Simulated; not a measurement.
Single-point calculation, with input and output: YBe₃

System: YBe₃ (P6/mmm, 4 atoms in the cell).
Method: DFT, PBE, plane waves, PAW.

The structure was made by swapping elements on the sites of another compound; it need not be a known phase. The run did not end well. Figures and captions count atoms from 1; the log counts them from 0 in places.

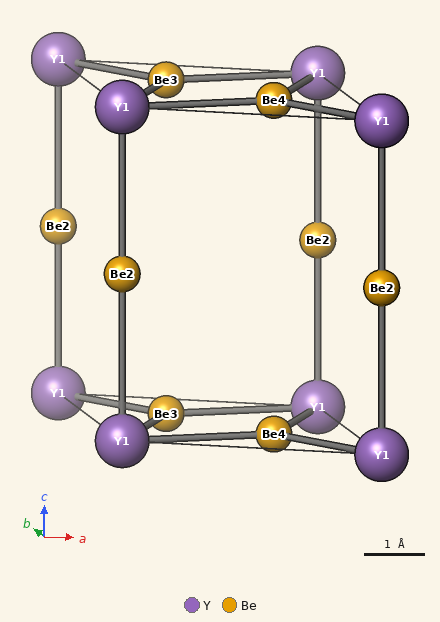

*The input geometry (ball-and-stick view of the cell of the calculation, seen slightly off an axis; atoms are numbered from 1 in the order of the input).*

Input file:
```yaml
crystal:
  lattice:
    - [4.5618545501, 0.0, 0.0]
    - [-2.280927275, 3.9506819287, 0.0]
    - [0.0, 0.0, 5.725955385]
  atoms:
    - { symbol: "Y", position: [0.0, 0.0, 0.0] }
    - { symbol: Be, position: [0.0, 0.0, 0.5] }
    - { symbol: Be, position: [0.3333333333, 0.6666666667, 0.0] }
    - { symbol: Be, position: [0.6666666667, 0.3333333333, 0.0] }
  symmetry: { detect: false }
basis:
  ecutwfc: 420
kpoints:
  mp_grid: { grid: [12, 12, 8] }
hamiltonian:
  xc: pbe
scf:
  occupations: { method: gaussian, width: 0.1 }
output:
  forces: true
  eigenvalues: true
  stress: true
```

Machine: 1 thread of Arm Neoverse V2, 112 GiB of memory available, shared host.

Launch command:
```bash
dft run input.yaml --threads 1 --pin off --max-ram 2560MiB --backend cpu --events-out ev --progress --plain --runs-dir out
```

Output:
```
Engine: dft, aarch64-unknown-linux-gnu
Pseudopotentials: kind: paw
Pseudopotential: Y, paw, valence charge 11, recommended cutoff 420 eV (normal), Y.paw
Pseudopotential: Be, paw, valence charge 2, recommended cutoff 420 eV (normal), Be.paw
Functional definition: PBE
  parameter kappa = 0.804
  parameter beta = 0.06672455060314922
  exchange = pbe_x(kappa = kappa, mu = beta*pi^2/3)
  correlation = pbe_c(beta = beta)
Crystal: 4 atoms, lattice volume = 103.196 Å³
Basis set: ecut = 420 eV, 2053 PW (Γ), exchange–correlation on 64×64×80 points (8 copies of the dense FFT grid, shifted against one another)
Bands: 13, of which v1, the nominal top of the filled ones, is band 9 counted from 1 (8 counted from 0)
Symmetry: 1 space group operations
k-points: 580 of 1152 (time reversal used)
Non-local potential: Y, projectors of the file, l = 0: 3, l = 1: 2, l = 2: 2, l = 3: 1
Non-local potential: Be, projectors of the file, l = 0: 2, l = 1: 2, l = 2: 1
PAW form: soft (Blöchl's): semilocal exchange-correlation on the pseudo side does not see the compensation charge
PAW one-centre angular grid: Y, 590 points (default); XC on 64 Gauss nodes
PAW one-centre angular grid: Be, 110 points (default); XC on 64 Gauss nodes
Initial density: superposition of atomic densities (neutral atoms: chi_scale 0, normalization atom), corrected by the library's trained network
Initial wavefunctions: pseudopotential atomic-orbital guess
Functional: x = pbe(κ = 0.804, μ = 0.2195149727645171), c = pbe(β = 0.06672455060314922)
SCF iter   1: F=—  HF=-4121.042605 eV  |F-HF|=—  |Δ(HF+E_count)|=         —  Δρ=5.89e-3  dr2=8.87e-2  ethr=1.77e-3  ⟨swp⟩=6.0  Hψ=44948  notcnv=0
preconditioner: auto → Kerker (q_TF=auto, 2.020 Å⁻¹)  [metal: Δε(μ)=0.008 eV  Ē_g=3.718 eV  σ=0.100 eV  W_gap=0.04  n_scr=20 (ndim 8)  ℏωp=11.0 eV  f_vac=0.000  D(μ)=4.10/eV (n_scr^D=22)]
SCF iter   2: F=—  HF=-4121.027415 eV  |F-HF|=—  |Δ(HF+E_count)|=   1.52e-2  Δρ=2.85e-3  dr2=1.85e-2  ethr=5.22e-4  ⟨swp⟩=1.0  Hψ=12192  notcnv=0  defer=2
SCF iter   3: F=—  HF=-4121.024817 eV  |F-HF|=—  |Δ(HF+E_count)|=   2.60e-3  Δρ=7.03e-4  dr2=1.33e-3  ethr=1.09e-4  ⟨swp⟩=2.1  Hψ=9272  notcnv=0  defer=2
SCF iter   4: F=—  HF=-4121.024784 eV  |F-HF|=—  |Δ(HF+E_count)|=   3.31e-5  Δρ=2.22e-4  dr2=1.51e-4  ethr=7.80e-6  ⟨swp⟩=2.5  Hψ=10232  notcnv=0  defer=2
SCF iter   5: F=—  HF=-4121.024804 eV  |F-HF|=—  |Δ(HF+E_count)|=   1.95e-5  Δρ=1.06e-4  dr2=3.08e-5  ethr=8.86e-7  ⟨swp⟩=2.1  Hψ=9640  notcnv=0  defer=2
SCF iter   6: F=—  HF=-4121.024798 eV  |F-HF|=—  |Δ(HF+E_count)|=   5.70e-6  Δρ=3.03e-5  dr2=2.89e-6  ethr=1.81e-7  ⟨swp⟩=2.2  Hψ=9342  notcnv=0  defer=2
```

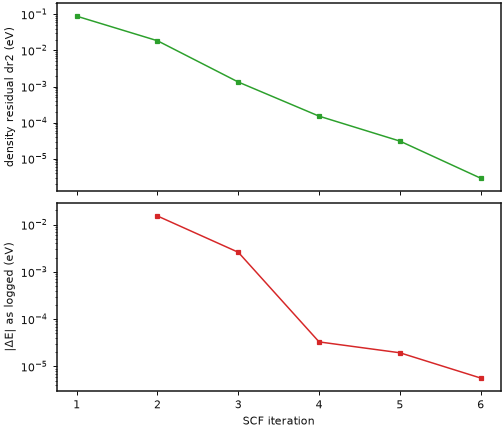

*Convergence of the self-consistent field: density residual dr2 and size of the energy change against the SCF iteration.*

The run ended after 6 iterations.

What the run reported:

| quantity | value |
| --- | --- |
| outcome | stopped at the time limit |
| space group (tolerance 0.01 Å) | P6/mmm (191) |
| wall time | 55 s |
| peak memory | 1 GiB |

What went wrong:

Settings chosen away from the usual ones: crystal.symmetry set to {"detect": false}. The run was cut off by its time limit, so the output is incomplete.
